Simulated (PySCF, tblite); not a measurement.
**C5H12BBrO: geometry, infrared bands and NMR shifts**

Wanted: the infrared bands and NMR shifts of C5H12BBrO (`C[B@@H-]1C[C@@H](Br)C[O+]1C`), by calculation.

Computed with tblite 0.8.0 and PySCF 2.14.0, with density-fitted response routines of our own, on a single molecule in the gas phase. Atoms count from 0, in the outputs and in this text.

## (1) The molecule as given

20 atoms, charge 0, multiplicity 1; geometry from: force field or distance geometry start.

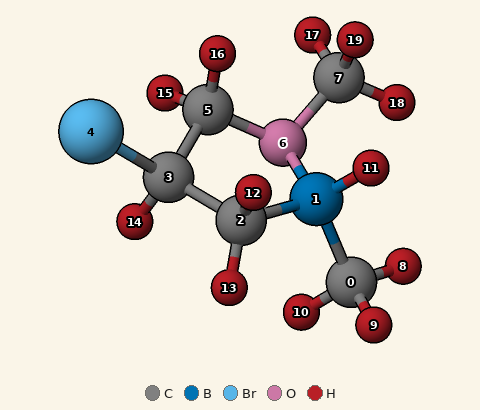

As it starts; carbon grey, boron blue, bromine blue, oxygen pink, hydrogen red, atoms numbered.

## (2) Optimising the geometry with GFN2-xTB

Job settings and geometry (Å):

```
{"job": {"kind": "relax", "xc": "GFN2-xTB", "basis": "xTB"}, "charge": 0, "multiplicity": 1}
C      2.095400    -0.342900    -0.592100
B      0.481600    -0.214800    -0.656900
C      0.046600     1.293600    -0.904000
C     -0.683400     1.665400     0.363100
Br    -2.192100     2.840900     0.062500
C     -1.123400     0.322500     0.952300
O     -0.088500    -0.613600     0.677700
C     -0.620100    -1.928500     0.641800
H      2.378900    -1.399100    -0.404900
H      2.520500    -0.013600    -1.552800
H      2.484500     0.291400     0.226400
H      0.081100    -0.899700    -1.548700
H     -0.657900     1.331200    -1.767900
H      0.898700     1.981000    -1.090600
H      0.023100     2.161300     1.074700
H     -1.257100     0.423800     2.066300
H     -2.099600     0.040200     0.506500
H     -1.069100    -2.200800     1.624400
H      0.183700    -2.669500     0.457400
H     -1.407800    -2.058200    -0.138200
```

Launch:

```bash
> OMP_NUM_THREADS=1 python probes_run.py task.json out
```

One launch serves the whole session: the jobs run in the order shown.

Log:

```text
step      E/eV     max force
  0    -712.53557    2.762
  1    -712.78344    1.429
  2    -712.88304    0.536
  3    -712.91823    0.410
  4    -712.95918    0.427
  5    -712.98389    0.392
  6    -713.00012    0.316
  7    -713.01160    0.197
  8    -713.01976    0.177
  9    -713.02547    0.226
 10    -713.03024    0.232
 11    -713.03415    0.170
 12    -713.03754    0.138
 13    -713.04072    0.136
 14    -713.04408    0.167
 15    -713.04786    0.163
 16    -713.05205    0.137
 17    -713.05648    0.139
 18    -713.06090    0.147
 19    -713.06505    0.131
 20    -713.06864    0.119
 21    -713.07144    0.101
 22    -713.07385    0.124
 23    -713.07635    0.125
 24    -713.07888    0.131
 25    -713.08113    0.127
 26    -713.08312    0.096
 27    -713.08512    0.121
 28    -713.08735    0.107
 29    -713.08963    0.123
 30    -713.09163    0.123
 31    -713.09337    0.112
 32    -713.09513    0.100
 33    -713.09691    0.138
 34    -713.09835    0.113
 35    -713.09925    0.059
 36    -713.09984    0.056
 37    -713.10035    0.048
 38    -713.10084    0.048
 39    -713.10129    0.049
 40    -713.10172    0.046
 41    -713.10212    0.048
 42    -713.10243    0.048
 43    -713.10264    0.025
 44    -713.10277    0.024
 45    -713.10289    0.024
 46    -713.10298    0.025
 47    -713.10306    0.020
 48    -713.10312    0.019
 49    -713.10318    0.017
 50    -713.10323    0.017
 51    -713.10328    0.014
 52    -713.10333    0.019
 53    -713.10339    0.027
 54    -713.10349    0.030
 55    -713.10361    0.027
 56    -713.10375    0.026
 57    -713.10389    0.029
 58    -713.10401    0.027
 59    -713.10409    0.021
 60    -713.10415    0.018
 61    -713.10420    0.020
 62    -713.10427    0.025
 63    -713.10436    0.033
 64    -713.10446    0.027
 65    -713.10455    0.022
 66    -713.10463    0.021
 67    -713.10473    0.029
 68    -713.10484    0.035
 69    -713.10493    0.025
 70    -713.10498    0.018
 71    -713.10503    0.017
 72    -713.10510    0.029
 73    -713.10518    0.035
 74    -713.10526    0.031
 75    -713.10533    0.025
 76    -713.10541    0.025
 77    -713.10551    0.034
 78    -713.10564    0.039
 79    -713.10576    0.036
 80    -713.10587    0.027
 81    -713.10598    0.027
 82    -713.10610    0.028
 83    -713.10623    0.041
 84    -713.10637    0.048
 85    -713.10650    0.045
 86    -713.10661    0.032
 87    -713.10668    0.015
 88    -713.10672    0.013
 89    -713.10675    0.015
 90    -713.10678    0.013
 91    -713.10681    0.012
 92    -713.10683    0.011
 93    -713.10684    0.011
 94    -713.10685    0.009
```

The steps of the relaxation: (not every step is listed)

| step | energy from step 0 (eV) | largest force (eV/Å) |
| --- | --- | --- |
| 0 | 0.0000 | 2.7624 |
| 1 | -0.2479 | 1.4289 |
| 2 | -0.3475 | 0.5363 |
| 3 | -0.3827 | 0.4096 |
| 4 | -0.4236 | 0.4269 |
| 5 | -0.4483 | 0.3916 |
| 6 | -0.4646 | 0.3160 |
| 7 | -0.4760 | 0.1967 |
| 8 | -0.4842 | 0.1767 |
| 16 | -0.5165 | 0.1366 |
| 24 | -0.5433 | 0.1309 |
| 32 | -0.5596 | 0.1003 |
| 40 | -0.5661 | 0.0457 |
| 48 | -0.5675 | 0.0187 |
| 56 | -0.5682 | 0.0256 |
| 64 | -0.5689 | 0.0270 |
| 72 | -0.5695 | 0.0288 |
| 80 | -0.5703 | 0.0275 |
| 88 | -0.5711 | 0.0135 |
| 89 | -0.5712 | 0.0146 |
| 90 | -0.5712 | 0.0132 |
| 91 | -0.5712 | 0.0124 |
| 92 | -0.5713 | 0.0110 |
| 93 | -0.5713 | 0.0107 |
| 94 | -0.5713 | 0.0094 |

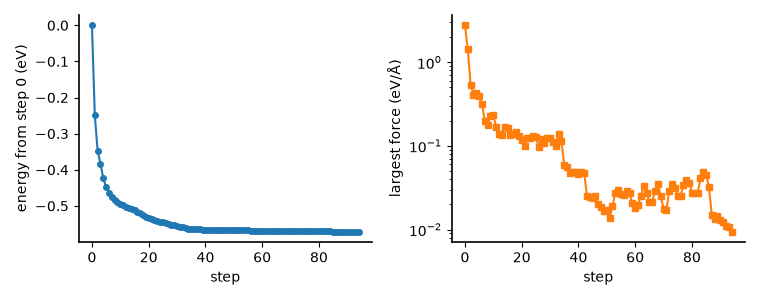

Energy and force, step by step.

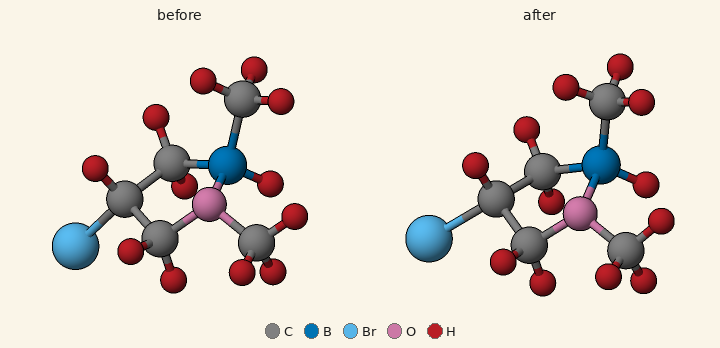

Before and after, at one scale.

Close pairs (by a distance rule), those that changed most:

| bond | before (Å) | after (Å) | change (Å) |
| --- | --- | --- | --- |
| B1–O6 | 1.505 | 1.716 | +0.211 |
| B1–C2 | 1.589 | 1.639 | +0.050 |
| C3–Br4 | 1.936 | 1.973 | +0.037 |
| C5–H15 | 1.127 | 1.097 | -0.030 |
| C3–H14 | 1.119 | 1.091 | -0.028 |
| C2–H12 | 1.115 | 1.091 | -0.024 |
| C2–H13 | 1.111 | 1.089 | -0.022 |
| C7–H19 | 1.116 | 1.095 | -0.022 |

The end geometry stands in the next job.

## (3) Harmonic vibrations with GFN2-xTB

Job settings and geometry (Å):

```
{"job": {"kind": "ir", "xc": "GFN2-xTB", "basis": "xTB"}, "charge": 0, "multiplicity": 1}
C      2.131786    -0.277069    -0.522333
B      0.559971    -0.216713    -0.860364
C     -0.067963     1.288499    -1.021694
C     -0.559857     1.613013     0.367704
Br    -1.899851     3.057591     0.469794
C     -1.186824     0.330400     0.886896
O     -0.204027    -0.658019     0.611766
C     -0.675886    -1.985918     0.691610
H      2.457166    -1.275118    -0.233878
H      2.717178     0.000409    -1.395810
H      2.417849     0.399442     0.280798
H      0.174055    -1.003964    -1.660417
H     -0.905750     1.300027    -1.721199
H      0.648269     2.033921    -1.363150
H      0.253673     1.930641     1.021293
H     -1.399782     0.353786     1.962504
H     -2.116277     0.114910     0.341834
H     -1.057292    -2.181930     1.697185
H      0.172402    -2.635731     0.487755
H     -1.463987    -2.177498    -0.043331
```

Log:

```text
mode    cm-1     km/mol
  1      61.1      1.07
  2     105.6      2.53
  3     138.5      0.32
  4     170.4      2.07
  5     189.1      1.23
  6     203.7      1.21
  7     238.4      4.10
  8     279.9      3.33
  9     333.2      2.35
 10     373.0     12.57
 11     408.6     24.50
 12     452.9     12.22
 13     506.9     28.73
 14     686.9      0.50
 15     779.0      7.18
 16     805.2      3.16
 17     850.3     22.71
 18     932.2      3.03
 19     939.9     20.78
 20     964.5     51.49
 21     977.7      4.48
 22    1012.5     85.25
 23    1023.1     17.96
 24    1092.6     65.96
 25    1110.1     41.87
 26    1126.1     24.68
 27    1143.6     59.94
 28    1160.0     52.80
 29    1164.5     86.10
 30    1192.2     10.40
 31    1224.9     17.71
 32    1246.4     36.08
 33    1286.2     30.19
 34    1328.1      1.97
 35    1400.7      3.06
 36    1405.7      9.25
 37    1459.4     10.59
 38    1465.6      9.08
 39    1476.2      2.68
 40    1504.1      1.02
 41    1520.4      0.38
 42    1524.3      0.51
 43    2489.2    193.65
 44    2900.9     26.85
 45    2930.9     37.02
 46    2951.9     20.18
 47    2970.4      3.42
 48    2973.2     24.72
 49    2986.6     48.20
 50    3012.5     68.18
 51    3020.3     58.45
 52    3022.1     35.46
 53    3039.0     33.02
 54    3043.9      5.02
```

Which atoms move in the most intense modes:

| cm⁻¹ | km/mol | atoms |
| --- | --- | --- |
| 1012 | 85.2 | H11 46 %, B1 18 % |
| 1093 | 66.0 | O6 31 %, C7 23 %, H17 11 % |
| 1144 | 59.9 | H19 18 %, H11 16 %, B1 16 % |
| 1160 | 52.8 | H17 16 %, O6 12 % |
| 1164 | 86.1 | B1 13 %, H14 13 %, H18 13 %, H11 12 % |
| 2489 | 193.7 | H11 92 % |
| 3012 | 68.2 | H8 65 %, H10 23 % |
| 3020 | 58.5 | H10 63 %, H8 17 %, H9 12 % |

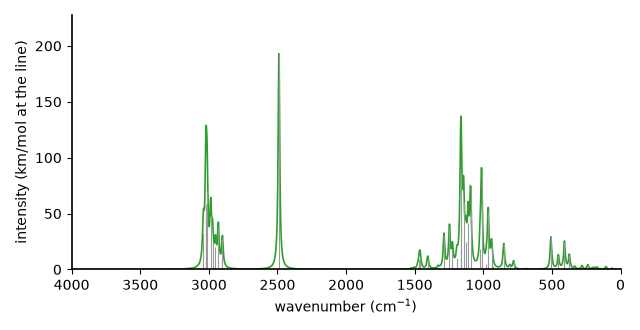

The infrared spectrum from these modes, unscaled. Lines are broadened to a width of 14 cm⁻¹ (Lorentzian).

## (4) Nuclear shieldings: PBE0/pcSseg-1

Settings changed since step 3:

```diff
@@ -1,2 +1,2 @@
-{"job": {"kind": "ir", "xc": "GFN2-xTB", "basis": "xTB"}, "charge": 0, "multiplicity": 1}
+{"job": {"kind": "nmr", "xc": "PBE0", "basis": "pcSseg-1"}, "charge": 0, "multiplicity": 1}
 C      2.131786    -0.277069    -0.522333
```

Level: GIAO PBE0/pcSseg-1 NMR shielding, non-relativistic, gas phase.

Log:

```text
coarse grid: 73256 points
cycle   1  E = -2870.9336791107  dE = -3.622e-01  |g| = 8.519e-01  |ddm| = 3.888e+00
cycle   2  E = -2870.9141920994  dE =  1.949e-02  |g| = 7.022e-01  |ddm| = 1.094e+00
cycle   3  E = -2871.0038814665  dE = -8.969e-02  |g| = 2.023e-01  |ddm| = 7.640e-01
cycle   4  E = -2871.0118388228  dE = -7.957e-03  |g| = 5.773e-02  |ddm| = 1.940e-01
cycle   5  E = -2871.0124015134  dE = -5.627e-04  |g| = 1.347e-02  |ddm| = 4.807e-02
cycle   6  E = -2871.0124365193  dE = -3.501e-05  |g| = 1.677e-03  |ddm| = 1.109e-02
cycle   7  E = -2871.0124368361  dE = -3.168e-07  |g| = 9.535e-04  |ddm| = 2.149e-03
final grid: 156000 points
cycle   8  E = -2871.0124780871  dE =  1.755e-07  |g| = 1.457e-03  |ddm| = 3.304e-03
cycle   9  E = -2871.0124774002  dE =  6.870e-07  |g| = 2.232e-03  |ddm| = 3.437e-03
cycle  10  E = -2871.0124785978  dE = -1.198e-06  |g| = 1.264e-04  |ddm| = 2.103e-03
cycle  11  E = -2871.0124786017  dE = -3.866e-09  |g| = 1.261e-05  |ddm| = 1.122e-04
cycle  12  E = -2871.0124786017  dE = -2.910e-11  |g| = 7.217e-06  |ddm| = 2.029e-05
converged SCF energy = -2871.0124786017

GIAO shielding tensors (ppm)
atom      isotropic    diamagn.    paramagn.     s11        s22        s33       span
  0 C      181.286     250.051     -68.764    170.422    186.493    186.944     16.523
  1 B       85.567     185.365     -99.798     57.674     69.348    129.679     72.004
  2 C      152.322     251.092     -98.771    129.856    148.634    178.475     48.619
  3 C      124.511     247.690    -123.179     83.710    126.241    163.583     79.873
  4 Br    2191.944    3121.631    -929.687   1662.921   1891.136   3021.777   1358.856
  5 C      101.679     246.618    -144.939     59.600     89.135    156.300     96.699
  6 O      294.354     401.331    -106.977    238.622    312.428    332.014     93.392
  7 C      123.611     244.048    -120.437     88.979     98.634    183.222     94.242
  8 H       31.556      31.125       0.431     27.118     29.729     37.820     10.703
  9 H       31.908      29.888       2.020     27.457     28.985     39.282     11.825
 10 H       31.833      32.209      -0.376     27.724     31.784     35.992      8.268
 11 H       28.095      31.447      -3.352     26.289     27.473     30.522      4.233
 12 H       30.125      31.673      -1.548     25.832     30.156     34.386      8.554
 13 H       30.239      31.500      -1.261     26.231     28.643     35.844      9.613
 14 H       27.239      30.896      -3.657     21.246     28.157     32.315     11.068
 15 H       27.648      29.929      -2.282     22.767     29.046     31.130      8.363
 16 H       28.340      30.882      -2.542     23.271     29.611     32.138      8.868
 17 H       28.204      28.139       0.064     23.923     25.311     35.378     11.455
 18 H       27.712      29.061      -1.349     22.951     25.605     34.581     11.630
 19 H       28.362      29.044      -0.682     24.786     25.727     34.573      9.787
```

Wall time 1.8 min (1 thread of Arm Neoverse N1, shared host); peak memory 0.98 GiB.

The references, computed at this level on geometries of the same kind, shield at (ppm): 1H TMS 31.72, 13C TMS 186.9, 17O H2O 336.1, 11B BF3·OEt2 100.1, 79Br HBr 2622. Their shielding less the atom's gives the shift. The references are single molecules in the gas phase, so shifts against H2O, NH3, PH3, H3PO4 or CFCl3 are not on the usual liquid scales and can be off by tens of ppm. Atoms listed in one row are averaged.

| atoms | environment | σ (ppm) | δ (ppm) | δ scaled to CDCl3 |
| --- | --- | --- | --- | --- |
| C5 | sp3 CH2 bonded to O | 101.7 | 85.2 | 81.3 |
| C7 | methyl carbon bonded to O | 123.6 | 63.3 | 59.9 |
| C3 | sp3 CH bonded to Br | 124.5 | 62.4 | 44.2 |
| C2 | sp3 CH2 bonded to B | 152.3 | 34.6 | 31.9 |
| C0 | methyl carbon bonded to B | 181.3 | 5.6 | 3.6 |
| H14 | hydrogen on an sp3 CH bonded to Br | 27.24 | 4.48 | 4.33 |
| H15 | hydrogen on an sp3 CH2 bonded to O | 27.65 | 4.07 | 3.94 |
| H17, H18, H19 | hydrogen on a methyl carbon bonded to O | 28.09 | 3.62 | 3.52 |
| H11 | hydrogen on a boron bonded to 2 C, O, in a 5-membered ring | 28.09 | 3.62 | – |
| H16 | hydrogen on an sp3 CH2 bonded to O | 28.34 | 3.38 | 3.29 |
| H12 | hydrogen on an sp3 CH2 bonded to B | 30.12 | 1.59 | 1.61 |
| H13 | hydrogen on an sp3 CH2 bonded to B | 30.24 | 1.48 | 1.50 |
| H8, H9, H10 | hydrogen on a methyl carbon bonded to B | 31.77 | -0.05 | 0.06 |
| B1 | boron bonded to 2 C, O, H, in a 5-membered ring | 85.6 | 14.5 | – |
| Br4 | bromine bonded to C | 2192 | 430 | – |
| O6 | donor oxygen of a Lewis adduct | 294.4 | 41.7 | – |

The scaled column applies a straight-line fit of computed shieldings to shifts measured in CDCl3, with any fitted terms for Cl, Br or S neighbours (root-mean-square error 0.16 ppm for H, 1.9 ppm for C).

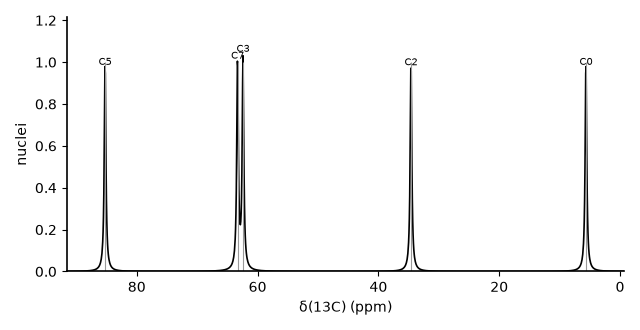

13C lines at the computed shifts, without couplings. Lines are broadened to a width of 0.32 ppm (Lorentzian).

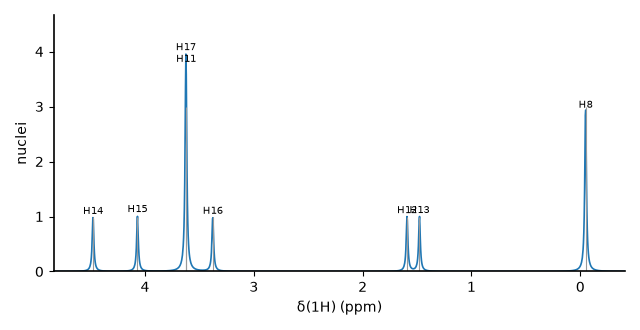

1H lines at the computed shifts, without couplings. Lines are broadened to a width of 0.02 ppm (Lorentzian).

The run also stored atomic charges by several schemes (e):

| atoms | Mulliken | IAO | Hirshfeld | ESP fit |
| --- | --- | --- | --- | --- |
| C0 | -0.47 | -0.56 | -0.22 | -0.79 |
| B1 | 0.32 | 0.05 | 0.06 | 0.54 |
| C2 | -0.33 | -0.40 | -0.16 | -0.44 |
| C3 | -0.32 | -0.12 | 0.00 | -0.18 |
| Br4 | -0.15 | -0.10 | -0.06 | -0.11 |
| C5 | 0.15 | -0.06 | 0.01 | -0.42 |
| O6 | -0.56 | -0.20 | 0.01 | 0.11 |
| C7 | -0.03 | -0.21 | -0.01 | -0.42 |

Hirshfeld charges:

C0 -0.22; B1 0.06; C2 -0.16; C3 0.00; Br4 -0.06; C5 0.01; O6 0.01; C7 -0.01; H8 0.02; H9 0.03; H10 0.02; H11 -0.09; H12 0.03; H13 0.04; H14 0.05; H15 0.05; H16 0.04; H17 0.06; H18 0.07; H19 0.06

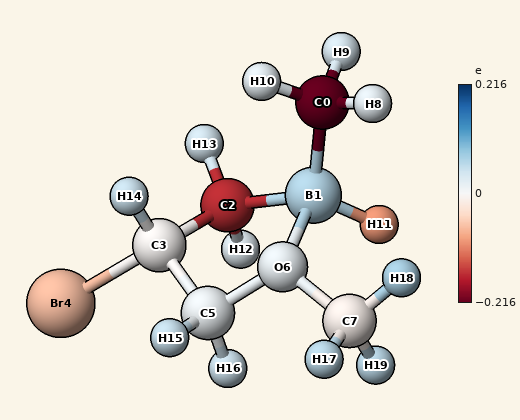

Hirshfeld charges, as colours on the atoms.

Mayer bond orders: C0–B1 1.05, B1–C2 0.88, C2–C3 1.02, C3–Br4 0.99, C3–C5 0.97, C5–O6 0.82, O6–C7 0.85, O6–B1 0.35.

Ring of atoms B1, C2, C3, C5, O6: NICS(0) -7.2, NICS(1) -3.3, NICS(1)zz -0.8 ppm (means of both faces).

Orbitals, density, ELF and potential are computed afterwards from the orbital file.

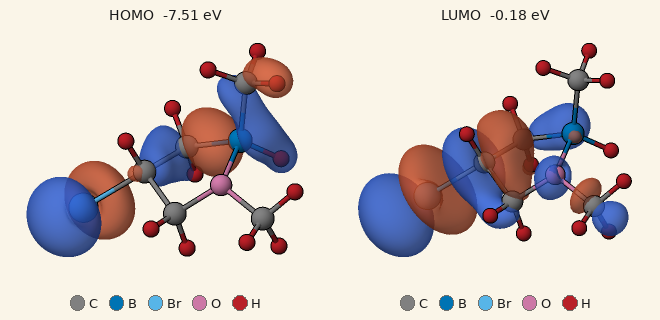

PBE0/pcSseg-1 orbitals near the gap, drawn at the value that encloses 70 % of each; the two colours are the two signs.

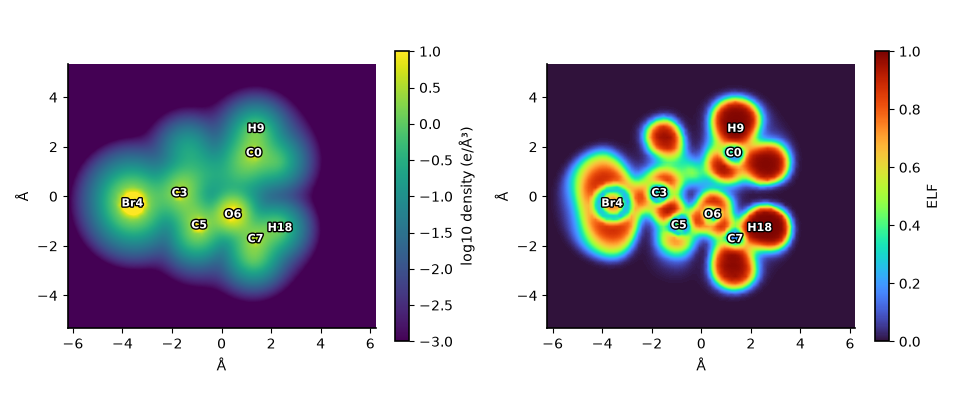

Density (left) and ELF (right) in a plane through or near 8 of the atoms.

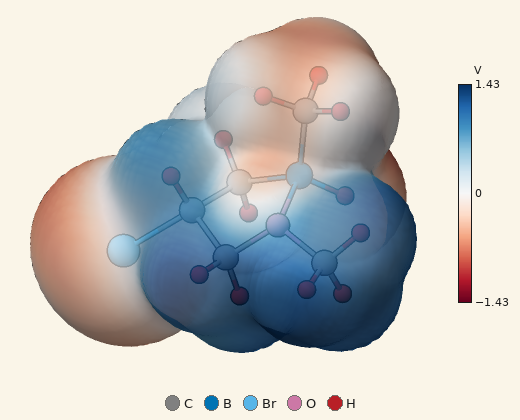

The potential that a unit positive charge feels on the 0.002 e/bohr³ surface, from -0.77 V near Br4 to 1.43 V near H17.

## (5) Outcome

```
                                                              quantity                                                value
                             strongest single infrared mode (GFN2-xTB)                                2489 cm⁻¹, 194 km/mol
                                          zero-point energy (GFN2-xTB)                                       103.8 kcal/mol
                                13C shifts against TMS (PBE0/pcSseg-1)                      85.2, 63.3, 62.4, 34.6, 5.6 ppm
1H shifts against TMS (PBE0/pcSseg-1, means over atoms taken as alike)  4.48, 4.07, 3.62, 3.62, 3.38, 1.59, 1.48, -0.05 ppm
                           11B shifts against BF3·OEt2 (PBE0/pcSseg-1)                                             14.5 ppm
                               79Br shifts against HBr (PBE0/pcSseg-1)                                              430 ppm
                                17O shifts against H2O (PBE0/pcSseg-1)                                             41.7 ppm
                                 surface potential, least and greatest                                   -0.77 V and 1.43 V
```

**Reading.** The optimisation took 94 steps and gained 0.571 eV; among the close pairs (by a distance rule), B1–O6 changed most, from 1.505 to 1.716 Å. No mode is imaginary among the 54: a minimum at this level. The strongest single mode, at 2489 cm⁻¹, moves mainly H11. GFN2-xTB is a fitted tight-binding method: band positions and strengths are rough. Its intensities can rank the bands wrongly. C3 stands next to heavy halogen, whose spin-orbit shielding this run leaves out, so the computed shift lies too far downfield, most of all for carbon beside Br or I. H14 (hydrogen on an sp3 CH bonded to Br) lies farthest downfield among hydrogen, at 4.48 ppm; its carbon carries Br, an electronegative neighbour. At PBE0/pcSseg-1: The largest span, 1359 ppm, is at Br4, where the paramagnetic term is -930 ppm. Spin-orbit coupling is left out, which matters for shieldings and couplings at and beside the heavy atoms.
